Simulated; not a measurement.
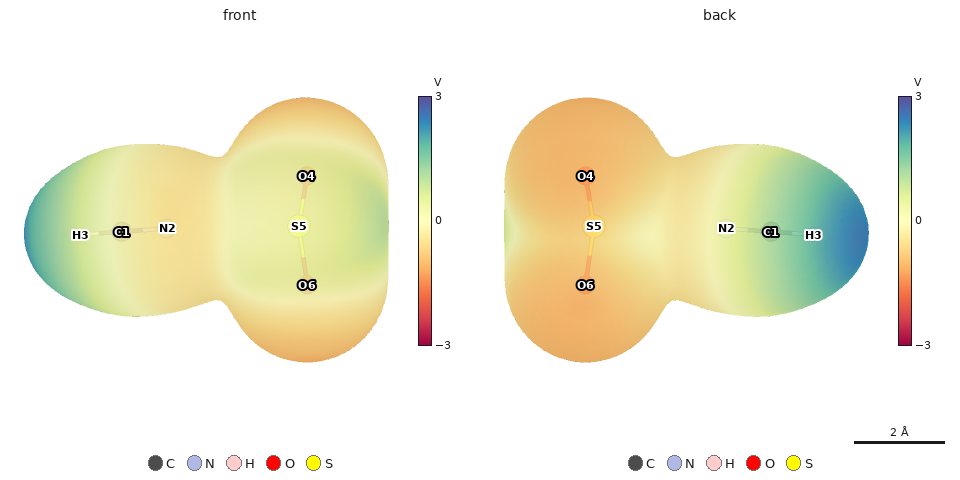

*HCN···SO2. The electrostatic potential painted on the density surface at 0.001 e/bohr³, seen from the front and from behind; the colour scale runs from red (negative) to blue (positive).*

Geometry: PBE0-D4/def2-TZVP.

All numbers below come from RKS PBE0-D4/def2-TZVPPD.

Input

```
crystal:
  periodic: [false, false, false]
  atoms:
    - {symbol: C, position_ang: [-0.095272, 0.267706, -2.047014]}
    - {symbol: N, position_ang: [0.005094, -0.297670, -1.057355]}
    - {symbol: H, position_ang: [-0.189234, 0.796961, -2.971151]}
    - {symbol: O, position_ang: [-1.153338, -0.168106, 2.128489]}
    - {symbol: S, position_ang: [0.145201, -0.723178, 1.890177]}
    - {symbol: O, position_ang: [1.287550, 0.124288, 2.056954]}
basis:
  gaussian: {orbitals: "def2-TZVPPD.json"}
hamiltonian: {xc: pbe0, dispersion: d4}
output: {orbitals: {seedname: orbitals}}
```

Run with:

```sh
dft run in.yaml --threads 4 --pin off --events-out ev --progress --plain --max-ram 9574MiB
```

Q: Which sites attract a positive test charge, and which a negative one?

A: A positive charge is drawn to the negative regions and a negative charge to the positive ones. The most negative region (about −1.1 V) lies over O4 and O6, the most positive (about +2.5 V) over H3.

The PBE0-D4/def2-TZVPPD run behind this (6 atoms in its input) took 2 s of wall time on 4 threads of Arm Neoverse V1. The host was shared, and the program was a development build.
